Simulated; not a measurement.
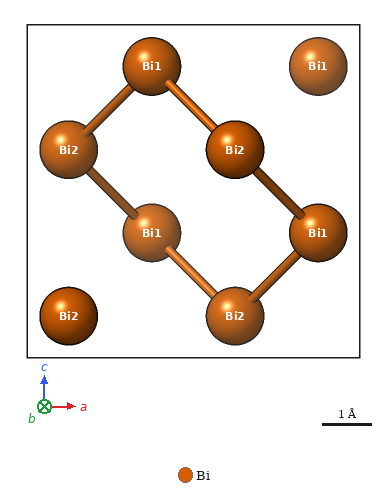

*The starting structure (ball-and-stick view of the cell 4 times as large as that of the calculation, set on its symmetry axes, along the b axis; atoms are numbered from 1 in the order of the input). An atom can appear more than once, as a periodic image.*

Near neighbours in the periodic cell (some may lie outside the picture): Bi has 4 Bi at 2.96 Å.

Geometry relaxation, with input and output: Bi (part 1 of 2)

Bi (Fd-3m, 2 atoms in the cell), computed with DFT, PBEsol, PAW with the program's default frozen-core files, scalar-relativistic, no spin polarisation.

The structure was built on a prototype by a generator; it need not be a known phase. It belongs to a series of runs on one base structure; here: cell relaxed at zero pressure. Figures and captions count atoms from 1; the log counts them from 0 in places.

## Input file
```yaml
crystal:
  lattice:
    - [0.0, 3.4199518934, 3.4199518934]
    - [3.4199518934, 0.0, 3.4199518934]
    - [3.4199518934, 3.4199518934, 0.0]
  atoms:
    - { symbol: Bi, position: [-0.125, -0.125, -0.125] }
    - { symbol: Bi, position: [0.125, 0.125, 0.125] }
kpoints:
  mp_grid: { grid: [11, 11, 11] }
scf:
  occupations: { method: fermi_dirac, width: 0.08 }
hamiltonian:
  xc: pbesol
  pseudopotentials: { kind: paw }
output:
  forces: true
  stress: true
  write_density: true
  write_potential: true
  elf: true
  volumetric_format: npy
relax:
  f_tol: 0.005
  max_steps: 40
  cell: {}
```

Machine: 1 thread of Arm Neoverse V1, 112 GiB of memory available, shared host.

Run as:
```bash
dft run input.yaml --threads 1 --pin off --max-ram 2048MiB --backend cpu --events-out ev --progress --plain --runs-dir out
```

## Log
```
Engine: dft, aarch64-unknown-linux-gnu
Pseudopotentials: kind: paw
Pseudopotential: Bi, paw, valence charge 15, recommended cutoff 420 eV (normal), Bi.paw
Functional definition: PBEsol
  exchange = pbesol_x
  correlation = pbesol_c
Crystal: 2 atoms, lattice volume = 80.000 Å³
Basis set: ecut = 420 eV, 1471 PW (Γ), exchange–correlation on 72×72×72 points (8 copies of the dense FFT grid, shifted against one another)
Bands: 19, of which v1, the nominal top of the filled ones, is band 15 counted from 1 (14 counted from 0)
Symmetry: 48 space group operations
Space group: Fd-3m (ITA 227), of the structure as read, at distance tolerance 4.3e-5 Å
k-points: 56 of 1331
Non-local potential: Bi, projectors of the file, l = 0: 2, l = 1: 2, l = 2: 2, l = 3: 2
PAW form: soft (Blöchl's): semilocal exchange-correlation on the pseudo side does not see the compensation charge
PAW frozen core: Bi, regenerated for the run's functional, and the local potential with it (the file was generated under x = pbe(κ = 0.804, μ = 0.2195149727645171), c = pbe(β = 0.06672455060314922))
PAW one-centre angular grid: Bi, 590 points (default); XC on 64 Gauss nodes
Initial density: superposition of atomic densities (neutral atoms: chi_scale 0, normalization atom), corrected by the library's trained network
Initial wavefunctions: pseudopotential atomic-orbital guess
Functional: x = pbesol(κ = 0.804, μ = 0.12345679012345678), c = pbesol(β = 0.046)
SCF iter   1: F=—  HF=-24483.267968 eV  |F-HF|=—  |Δ(HF+E_count)|=         —  Δρ=1.39e-3  dr2=9.69e-4  ethr=1.77e-3  ⟨swp⟩=6.0  Hψ=5570  notcnv=0
preconditioner: auto → Kerker (q_TF=auto, 2.317 Å⁻¹)  [metal: Δε(μ)=0.091 eV  Ē_g=20.338 eV  σ=0.080 eV  W_gap=0.26  n_scr=14 (ndim 8)  ℏωp=22.7 eV  f_vac=0.085  D(μ)=0.98/eV (n_scr^D=0)]
SCF iter   2: F=—  HF=-24483.268106 eV  |F-HF|=—  |Δ(HF+E_count)|=   1.39e-4  Δρ=7.25e-4  dr2=2.77e-4  ethr=3.23e-6  ⟨swp⟩=2.3  Hψ=2405  notcnv=0
SCF iter   3: F=—  HF=-24483.268232 eV  |F-HF|=—  |Δ(HF+E_count)|=   1.26e-4  Δρ=1.04e-4  dr2=1.14e-5  ethr=9.25e-7  ⟨swp⟩=2.0  Hψ=1912  notcnv=0
SCF iter   4: F=—  HF=-24483.268260 eV  |F-HF|=—  |Δ(HF+E_count)|=   2.82e-5  Δρ=4.86e-5  dr2=4.46e-6  ethr=3.81e-8  ⟨swp⟩=2.0  Hψ=1379  notcnv=0
SCF iter   5: F=—  HF=-24483.268262 eV  |F-HF|=—  |Δ(HF+E_count)|=   2.18e-6  Δρ=2.56e-5  dr2=4.19e-7  ethr=1.49e-8  ⟨swp⟩=2.0  Hψ=1897  notcnv=0
SCF iter   6: F=-24483.268263 eV  HF=-24483.268263 eV  |F-HF|=7.23e-9  |Δ(HF+E_count)|=   1.61e-7  Δρ=4.35e-6  dr2=1.26e-8  ethr=3.33e-10  ⟨swp⟩=9.6  Hψ=7545  notcnv=0
SCF 1 converged in 6 iterations: F = -24483.268263 eV  dr2 = 1.26e-8
  greatest PAW one-centre occupation: 0.987 electrons in one spin orbital (limit 2), on the Bi atom at site 1 (counted from 0), in its partial waves of l = 2
relax step   1: F+E_penalty+E_count = -24483.26826255 eV  Δ(F+E_penalty+E_count) = +0.000e0 eV  max|allowed force component| = 5.551e-17 eV/Å  Δτ_max = 0.0000 Å  P = +6.093 GPa  Ω = 80.000 Å³  (6 SCF iters, dr2 threshold 1.00e-7 eV, accepted)
Crystal: 2 atoms, lattice volume = 92.280 Å³
Basis set: ecut = 420 eV, 1807 PW (Γ), exchange–correlation on 72×72×72 points (8 copies of the dense FFT grid, shifted against one another)
Initial density: handed on by an earlier stage of this run
Initial wavefunctions: those handed on with the density
iter 1 solved again at ethr=1.13e-5 eV; its pass at ethr=3.10e-3 eV (dr2=3.38e-3 eV) is discarded
SCF iter   1: F=—  HF=-24483.468263 eV  |F-HF|=—  |Δ(HF+E_count)|=         —  Δρ=1.78e-3  dr2=3.25e-3  ethr=1.13e-5  ⟨swp⟩=2.0  Hψ=8089  notcnv=0
preconditioner: auto → none  [metal: Δε(μ)=0.014 eV  Ē_g=19.909 eV  σ=0.080 eV  W_gap=0.04  n_scr=14 (ndim 8)  ℏωp=21.2 eV  f_vac=0.153  D(μ)=1.10/eV (n_scr^D=0)]
SCF iter   2: F=—  HF=-24483.467580 eV  |F-HF|=—  |Δ(HF+E_count)|=   6.83e-4  Δρ=7.55e-4  dr2=5.41e-4  ethr=1.08e-5  ⟨swp⟩=1.0  Hψ=1064  notcnv=0
SCF iter   3: F=—  HF=-24483.467471 eV  |F-HF|=—  |Δ(HF+E_count)|=   1.09e-4  Δρ=8.57e-5  dr2=4.36e-6  ethr=1.80e-6  ⟨swp⟩=1.7  Hψ=1134  notcnv=0
SCF iter   4: F=—  HF=-24483.467464 eV  |F-HF|=—  |Δ(HF+E_count)|=   6.87e-6  Δρ=2.16e-5  dr2=3.26e-7  ethr=6.67e-10  ⟨swp⟩=10.9  Hψ=9567  notcnv=0
SCF iter   5: F=-24483.467464 eV  HF=-24483.467464 eV  |F-HF|=5.89e-10  |Δ(HF+E_count)|=   1.25e-7  Δρ=4.67e-6  dr2=6.25e-9  ethr=6.67e-10  ⟨swp⟩=9.1  Hψ=7485  notcnv=0
SCF 2 converged in 5 iterations: F = -24483.467464 eV  dr2 = 6.25e-9
relax step   2: F+E_penalty+E_count = -24483.46746380 eV  Δ(F+E_penalty+E_count) = -1.992e-1 eV  max|allowed force component| = 7.216e-16 eV/Å  Δτ_max = 0.0000 Å  P = -0.115 GPa  Ω = 92.280 Å³  energy of the carried Pulay correction = -1.641e-3 eV  (5 SCF iters, dr2 threshold 2.00e-7 eV, accepted)
Crystal: 2 atoms, lattice volume = 92.017 Å³
iter 1 solved again at ethr=1.57e-8 eV; its pass at ethr=3.10e-3 eV (dr2=4.70e-6 eV) is discarded
SCF iter   1: F=—  HF=-24483.467612 eV  |F-HF|=—  |Δ(HF+E_count)|=         —  Δρ=3.29e-5  dr2=1.23e-6  ethr=1.57e-8  ⟨swp⟩=3.8  Hψ=6859  notcnv=0
preconditioner: auto → Kerker (q_TF=auto, 2.263 Å⁻¹)  [metal: Δε(μ)=0.015 eV  Ē_g=19.915 eV  σ=0.080 eV  W_gap=0.05  n_scr=14 (ndim 8)  ℏωp=21.2 eV  f_vac=0.140  D(μ)=1.10/eV (n_scr^D=0)]
SCF iter   2: F=—  HF=-24483.467610 eV  |F-HF|=—  |Δ(HF+E_count)|=   1.63e-6  Δρ=2.07e-5  dr2=6.27e-7  ethr=4.11e-9  ⟨swp⟩=1.0  Hψ=1064  notcnv=0
SCF iter   3: F=—  HF=-24483.467610 eV  |F-HF|=—  |Δ(HF+E_count)|=   1.73e-7  Δρ=4.71e-6  dr2=6.68e-8  ethr=2.09e-9  ⟨swp⟩=1.4  Hψ=1089  notcnv=0
SCF iter   4: F=-24483.467610 eV  HF=-24483.467610 eV  |F-HF|=7.87e-9  |Δ(HF+E_count)|=   6.93e-9  Δρ=1.64e-6  dr2=5.10e-9  ethr=1.11e-10  ⟨swp⟩=8.7  Hψ=6374  notcnv=0
SCF 3 converged in 4 iterations: F = -24483.467610 eV  dr2 = 5.10e-9
relax step   3: F+E_penalty+E_count = -24483.46761000 eV  Δ(F+E_penalty+E_count) = -1.462e-4 eV  max|allowed force component| = 7.772e-16 eV/Å  Δτ_max = 0.0000 Å  P = -0.023 GPa  Ω = 92.017 Å³  energy of the carried Pulay correction = -1.608e-3 eV  (4 SCF iters, dr2 threshold 3.32e-8 eV, accepted)
Initial wavefunctions: pseudopotential atomic-orbital guess (no wavefunctions were taken with the density)
iter 1 solved again at ethr=4.44e-7 eV; its pass at ethr=3.10e-3 eV (dr2=1.33e-4 eV) is discarded
SCF iter   1: F=—  HF=-24483.452502 eV  |F-HF|=—  |Δ(HF+E_count)|=         —  Δρ=9.38e-4  dr2=9.99e-5  ethr=4.44e-7  ⟨swp⟩=3.5  Hψ=8282  notcnv=0
preconditioner: auto → Kerker (q_TF=auto, 2.263 Å⁻¹)  [metal: Δε(μ)=0.027 eV  Ē_g=19.931 eV  σ=0.080 eV  W_gap=0.09  n_scr=14 (ndim 8)  ℏωp=21.2 eV  f_vac=0.140  D(μ)=1.09/eV (n_scr^D=0)]
SCF iter   2: F=—  HF=-24483.465200 eV  |F-HF|=—  |Δ(HF+E_count)|=   1.27e-2  Δρ=4.69e-4  dr2=5.43e-6  ethr=3.33e-7  ⟨swp⟩=2.6  Hψ=1574  notcnv=0
SCF iter   3: F=—  HF=-24483.468528 eV  |F-HF|=—  |Δ(HF+E_count)|=   3.33e-3  Δρ=1.55e-4  dr2=2.64e-6  ethr=1.81e-8  ⟨swp⟩=2.9  Hψ=1473  notcnv=0
SCF iter   4: F=—  HF=-24483.468838 eV  |F-HF|=—  |Δ(HF+E_count)|=   3.10e-4  Δρ=4.81e-5  dr2=1.63e-6  ethr=8.81e-9  ⟨swp⟩=2.0  Hψ=1291  notcnv=0
SCF iter   5: F=—  HF=-24483.468863 eV  |F-HF|=—  |Δ(HF+E_count)|=   2.49e-5  Δρ=1.61e-5  dr2=7.21e-7  ethr=5.44e-9  ⟨swp⟩=1.9  Hψ=1191  notcnv=0
SCF iter   6: F=—  HF=-24483.468864 eV  |F-HF|=—  |Δ(HF+E_count)|=   8.71e-7  Δρ=5.97e-6  dr2=1.22e-7  ethr=2.40e-9  ⟨swp⟩=2.0  Hψ=1239  notcnv=0
SCF iter   7: F=—  HF=-24483.468864 eV  |F-HF|=—  |Δ(HF+E_count)|=   4.38e-8  Δρ=1.83e-6  dr2=1.12e-8  ethr=4.07e-10  ⟨swp⟩=3.0  Hψ=2079  notcnv=0
SCF iter   8: F=—  HF=-24483.468864 eV  |F-HF|=—  |Δ(HF+E_count)|=   1.47e-9  Δρ=6.23e-7  dr2=1.34e-9  ethr=3.75e-11  ⟨swp⟩=2.0  Hψ=1350  notcnv=0
SCF iter   9: F=—  HF=-24483.468864 eV  |F-HF|=—  |Δ(HF+E_count)|=  7.28e-12  Δρ=1.57e-7  dr2=8.47e-11  ethr=4.48e-12  ⟨swp⟩=2.0  Hψ=1350  notcnv=0
SCF iter  10: F=-24483.468864 eV  HF=-24483.468864 eV  |F-HF|=3.64e-12  |Δ(HF+E_count)|=  1.46e-11  Δρ=1.34e-8  dr2=4.30e-13  ethr=1.00e-12  ⟨swp⟩=7.2  Hψ=5361  notcnv=0
SCF 4 converged in 10 iterations: F = -24483.468864 eV  dr2 = 4.30e-13
relax step   4: F+E_penalty+E_count = -24483.46886420 eV  Δ(F+E_penalty+E_count) = -1.254e-3 eV  max|allowed force component| = 7.401e-16 eV/Å  Δτ_max = 0.0000 Å  P = -0.026 GPa  Ω = 92.017 Å³  stress off target by 2.55e-2 GPa  SCF on the basis re-selected at this cell (its energy is not comparable with the rows above)  (10 SCF iters)
```

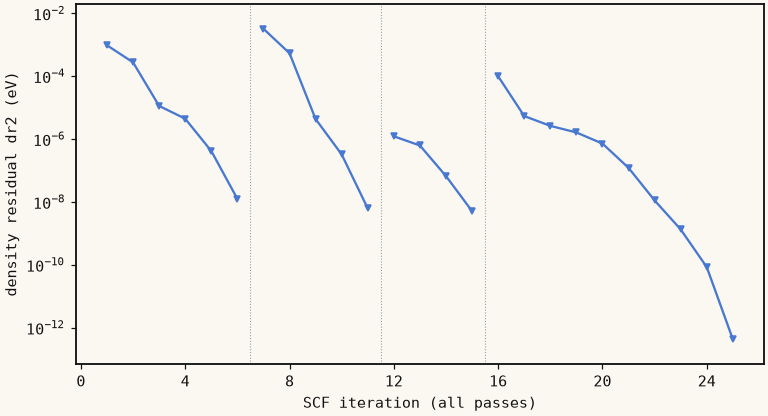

*Convergence of the self-consistent field: density residual dr2 against the SCF iteration. The dotted lines part the SCF passes of the relaxation: geometry steps, rejected trials and re-solves on a re-selected basis.*

The passes take 6, 5, 4 and 10 iterations.

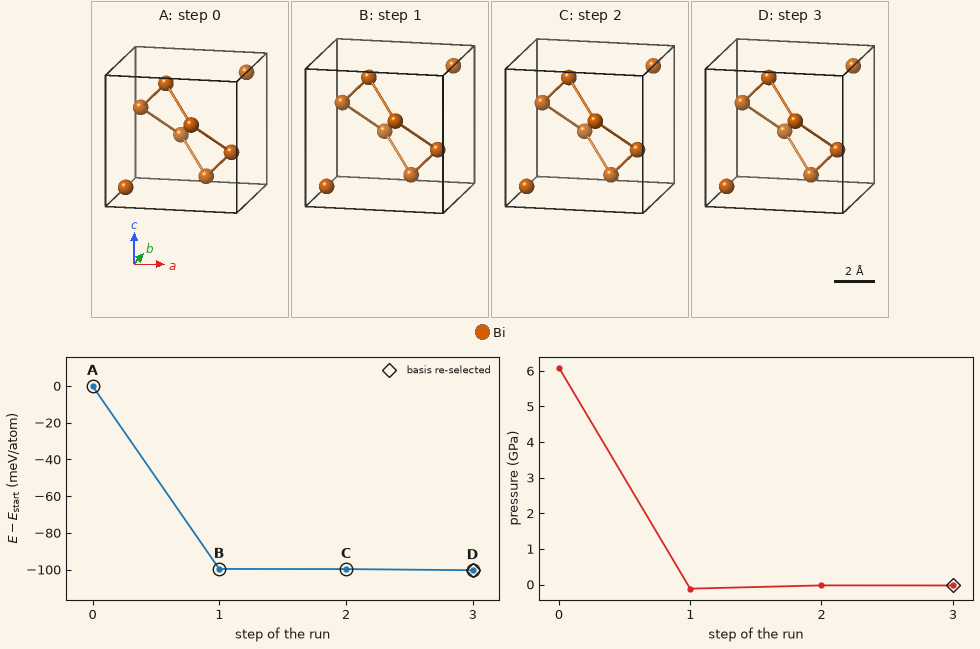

*Frames of the relaxation (ball-and-stick view of the cell 4 times as large as that of the calculation, set on its symmetry axes, seen slightly off an axis) above the curves, on which the letters mark them (the first geometry is step 0 here and step 1 in the log).*

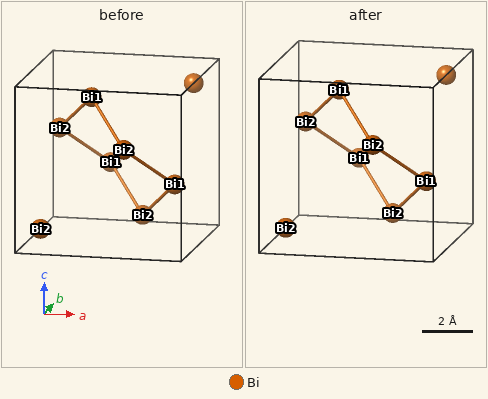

*Before (left) and after (right) the relaxation, at one scale (ball-and-stick view of the cell 4 times as large as that of the calculation, set on its symmetry axes, seen slightly off an axis).*

Over 2 geometry steps the energy falls by 99.7 meV per atom. All forces vanish by symmetry, so only the cell relaxes. Pressure: 6.09 GPa at the start and −0.03 GPa at the end. No atom moves by more than 0.005 Å relative to the cell. Cell: a = b = c 6.840 → 7.167 Å (+4.8 %). Volume +15.0 %. Distances before and after: Bi1–Bi2 2.962 → 3.103 Å. The space group stays Fd-3m (No. 227). A last SCF at the same geometry on a re-selected plane-wave basis shifts the energy by −0.6 meV per atom. (Atoms are counted from 1 in the order of the input.)

```
basis re-selected at this cell: Δ(F+E_penalty+E_count) = -1.254e-3 eV, ΔP = -0.002 GPa vs the last step (what re-selecting the basis moved, of the pressure what is left beyond the Pulay correction that the steps carried, after the strain that the cell walked since its last selection, with what the two solves' SCF thresholds leave and, on support functions, any second-order correction that the steps lacked; it is no measure of the basis error at this ecutwfc). This SCF's stress stands 2.55e-2 GPa from its target on what of the cell is left free (relax.cell.stress_tol is 5.00e-2 GPa) and its largest allowed force component is 7.40e-16 eV/Å (relax.f_tol is 5.00e-3 eV/Å): within both
SCF converged after 10 iterations
Free energy (F): -24483.468864 eV
Harris-Foulkes:  -24483.468864 eV  (|F-HF|=3.64e-12)
Internal energy: -24483.445736 eV  (E = F + TS)
E sigma→0 (E₀):  -24483.457300 eV
Entropy (-TS):   -0.023128 eV (-11.564 meV/atom)
Fermi energy:    6.319528 eV
```

Cost: the run behind this (2 atoms in its input) took 25 s of wall time on one thread of Arm Neoverse V1. The machine was shared, so the time is rough. The program was a development build.
